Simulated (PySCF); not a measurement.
**C$_{3}$H$_{7}$NS: NMR shielding calculation**

- system: C$_{3}$H$_{7}$NS, SMILES CNC(C)=S
- method: GIAO PBE0/pcSseg-1 NMR shielding, non-relativistic, gas phase (PySCF 2.14.0)

The geometry comes from this level: GFN2-xTB. Figures and captions count atoms from 1; the log counts them from 0 in places.

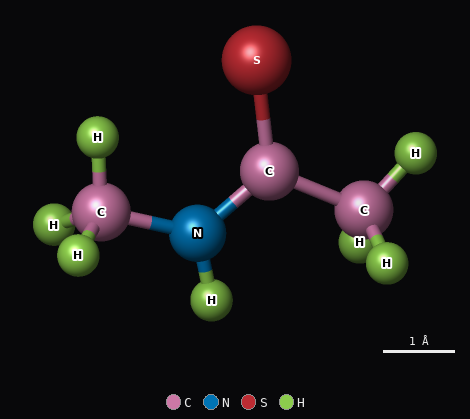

The input geometry (ball-and-stick view, seen at a tilt).

Input file:
```
{"job": {"kind": "nmr", "xc": "PBE0", "basis": "pcSseg-1"}, "charge": 0, "multiplicity": 1}
C      1.862758    -0.022992    -0.035035
N      0.460878     0.298437    -0.025970
C     -0.475852    -0.371944     0.659964
C     -1.871826     0.153568     0.520033
S     -0.140421    -1.674609     1.600386
H      2.449747     0.810248     0.356392
H      2.012282    -0.897759     0.596272
H      2.197218    -0.248433    -1.049353
H      0.170116     1.089883    -0.582079
H     -2.564314    -0.500926     1.040457
H     -2.157357     0.211817    -0.530403
H     -1.942031     1.152025     0.952747
```

The first line tells a small driver script what to run in PySCF; the rest is the geometry in Å.

Command:
```bash
OMP_NUM_THREADS=1 python <driver script> task.json out
```

Output:
```
coarse grid: 10288 points
cycle   1  E = -571.0066055534  dE =  5.950e-01  |g| = 4.088e-01  |ddm| = 3.056e+00
cycle   2  E = -570.9187356754  dE =  8.787e-02  |g| = 7.083e-01  |ddm| = 1.500e+00
cycle   3  E = -571.0578334698  dE = -1.391e-01  |g| = 1.421e-01  |ddm| = 9.969e-01
cycle   4  E = -571.0626809796  dE = -4.848e-03  |g| = 2.969e-02  |ddm| = 1.575e-01
cycle   5  E = -571.0628990721  dE = -2.181e-04  |g| = 6.356e-03  |ddm| = 3.998e-02
cycle   6  E = -571.0629071374  dE = -8.065e-06  |g| = 3.586e-03  |ddm| = 8.808e-03
cycle   7  E = -571.0629097707  dE = -2.633e-06  |g| = 5.713e-04  |ddm| = 2.813e-03
final grid: 93968 points
cycle   8  E = -571.0925901430  dE = -1.847e-05  |g| = 9.615e-03  |ddm| = 2.268e-02
cycle   9  E = -571.0925393454  dE =  5.080e-05  |g| = 1.651e-02  |ddm| = 2.705e-02
cycle  10  E = -571.0926129806  dE = -7.364e-05  |g| = 2.144e-03  |ddm| = 2.039e-02
cycle  11  E = -571.0926141422  dE = -1.162e-06  |g| = 1.663e-04  |ddm| = 2.077e-03
cycle  12  E = -571.0926141488  dE = -6.664e-09  |g| = 7.628e-05  |ddm| = 3.608e-04
cycle  13  E = -571.0926141502  dE = -1.408e-09  |g| = 3.597e-05  |ddm| = 1.129e-04
cycle  14  E = -571.0926141505  dE = -2.693e-10  |g| = 6.309e-06  |ddm| = 3.062e-05
```

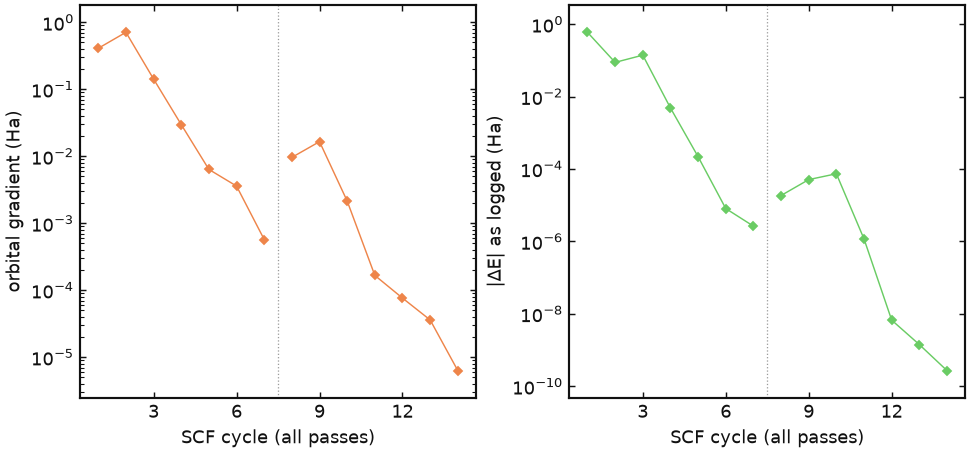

Convergence of the self-consistent field: orbital gradient and size of the energy change against the SCF cycle. The dotted line marks the change from a coarse to the final integration grid. The first 7 cycles use a coarse grid, the final grid takes over at cycle 8, and the field converges after 14 cycles in all.

```
converged SCF energy = -571.0926141505

GIAO shielding tensors (ppm)
atom      isotropic    diamagn.    paramagn.     s11        s22        s33       span
  0 C      153.836     244.338     -90.501    128.511    149.022    183.975     55.464
  1 N      112.514     327.994    -215.480    -12.431    168.592    181.381    193.812
  2 C      -19.090     255.112    -274.202   -169.857    -10.055    122.641    292.498
  3 C      153.058     248.334     -95.275    119.999    147.816    191.361     71.362
  4 S      193.509    1057.480    -863.971   -271.553    160.425    691.653    963.206
  5 H       28.990      28.307       0.684     23.789     27.135     36.047     12.258
  6 H       26.207      28.669      -2.462     20.881     28.356     29.386      8.505
  7 H       28.985      28.749       0.236     23.795     27.145     36.016     12.221
  8 H       25.911      35.810      -9.899     19.384     27.300     31.048     11.664
  9 H       28.909      28.905       0.004     24.007     29.743     32.976      8.970
 10 H       29.459      29.911      -0.452     25.481     28.361     34.535      9.054
 11 H       29.297      29.132       0.166     25.623     27.921     34.349      8.726
```

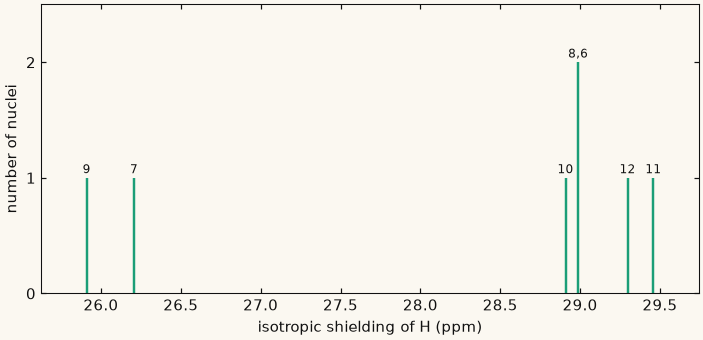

Isotropic shieldings of the hydrogen nuclei in this fixed geometry, labelled by atom number; shielding grows to the right, so chemical shift grows to the left. The least shielded is H9 (25.9 ppm), the most shielded H11 (29.5 ppm).

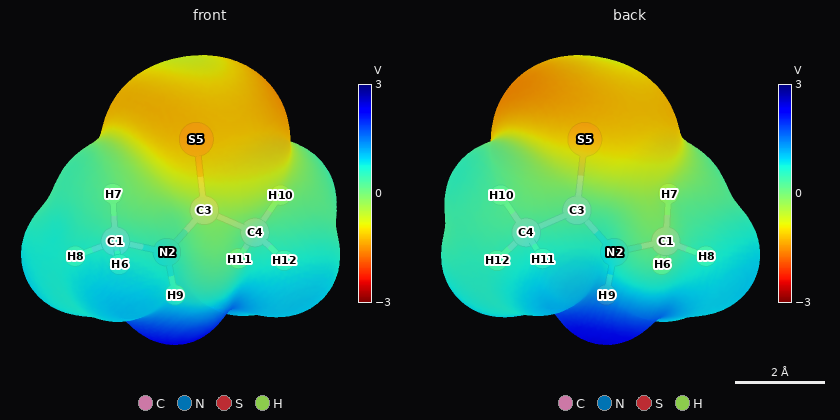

The molecular electrostatic potential painted on the density surface at 0.002 e/bohr³, seen at a tilt and from behind; red is negative and blue positive. Its dipole moment is 4.66 D.

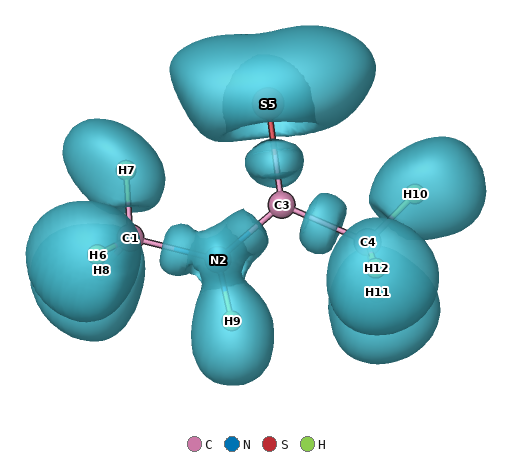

Isosurface of the ELF at 0.75 (cyan), seen face on. Only the valence region is drawn (cores and ρ < 0.01 e/Å³ removed). Along the contacts the grid gives the following. C–N (1.34 Å): the ELF peaks at about 0.90 between the atoms, which marks a shared electron pair.

Results in brief:

| quantity | value |
| --- | --- |
| outcome | converged |
| total energy | −571.092614 hartree |
| HOMO | −5.90 eV |
| LUMO | −0.59 eV |
| dipole moment | 4.66 D |
| isotropic shielding, C | −19.1 to 153.8 ppm |
| isotropic shielding, N | 112.5 ppm |
| isotropic shielding, S | 193.5 ppm |
| isotropic shielding, H | 25.9 to 29.5 ppm |
| hardware | 1 CPU thread, shared host |
| wall time | 21 s |
| peak memory | 0.58 GiB |

Hardware used: one thread of Arm Neoverse N1. The machine was shared with other jobs.
